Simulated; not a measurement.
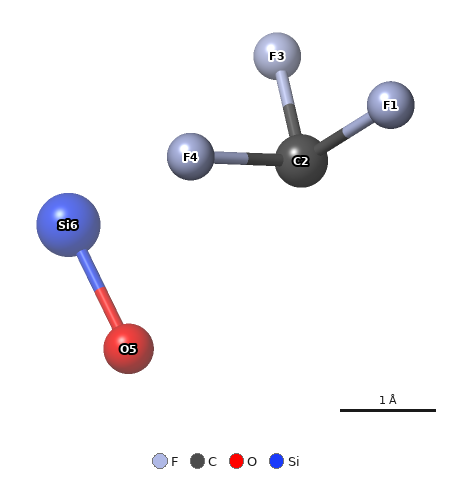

Figure 1. The structure (ball-and-stick view, seen at a tilt; atoms are numbered from 1 in the order of the input). Bond lengths as drawn: C–F 1.42 Å and O–Si 1.51 Å.

## Run report: CF3OSi (charge −1), single-point calculation

- system: CF3OSi, charge −1
- method: B3LYP/def2-SVPD, RKS, dispersion D3(BJ)

Input
```yaml
crystal:
  periodic: [false, false, false]
  atoms:
    - {symbol: F, position_ang: [-1.222120, 0.038800, 0.331920]}
    - {symbol: C, position_ang: [-0.066730, -0.100500, -0.481480]}
    - {symbol: F, position_ang: [0.670180, -1.034400, 0.293720]}
    - {symbol: F, position_ang: [0.618680, 1.096100, -0.144180]}
    - {symbol: O, position_ang: [1.858110, 0.272650, -2.699940]}
    - {symbol: Si, position_ang: [2.763450, -0.178480, -1.580520]}
basis:
  gaussian:
    orbitals: def2-SVPD
total_charge: -1
hamiltonian:
  xc: {name: B3LYP}
  dispersion: d3bj
```

Run on 1 thread of Intel Xeon @ 2.70GHz, 189 GiB of memory available, shared host.

Run as:
```bash
dft run job.yaml --threads 1 --pin off --max-ram 2610MiB --events-out events.jsonl --progress --plain --runs-dir runs
```

Output
```
Functional definition: B3LYP
  name "B3LYP"
  parameter a0 = 0.2
  parameter ax = 0.72
  parameter ac = 0.81
  exchange = (1 - a0 - ax)*slater_x + ax*b88_x + a0*exact_x
  correlation = (1 - ac)*vwn_rpa_c + ac*lyp_c
1146 factors; their error is unknown
mean field evaluation 1: about -19095.7654 eV, gradient 5.5e1 eV
mean field evaluation 2: about -19007.6024 eV, gradient 1.8e2 eV
mean field evaluation 4: about -19101.6853 eV, gradient 1.2e1 eV
mean field evaluation 8: about -19101.9651 eV, gradient 2.0e-1 eV
mean field evaluation 16: about -19102.0491 eV, gradient 1.3e-4 eV
mean field -19102.04906837 eV, -701.9873554288 hartree, gradient 4.5e-5 eV, S^2 0.000000; 0 other end points of the search recorded, 0 dependent functions left out
reference -19102.04931942 eV, -701.9873646546 hartree; 28, 28 occupied and 108, 108 virtual orbitals, 1146 factors
Total energy: -19102.24594641 eV, -701.9945905633 hartree
```

Summary

```json
{"quantity": "outcome", "value": "converged"}
{"quantity": "total energy", "value": "−701.994591 hartree"}
{"quantity": "SCF energy", "value": "−701.987365 hartree"}
{"quantity": "dispersion energy", "value": "−0.007226 hartree"}
{"quantity": "basis functions", "value": "136"}
{"quantity": "SCF solution under orbital rotations", "value": "stable"}
{"quantity": "wall time", "value": "4.5 s"}
{"quantity": "peak memory", "value": "0.25 GiB"}
```
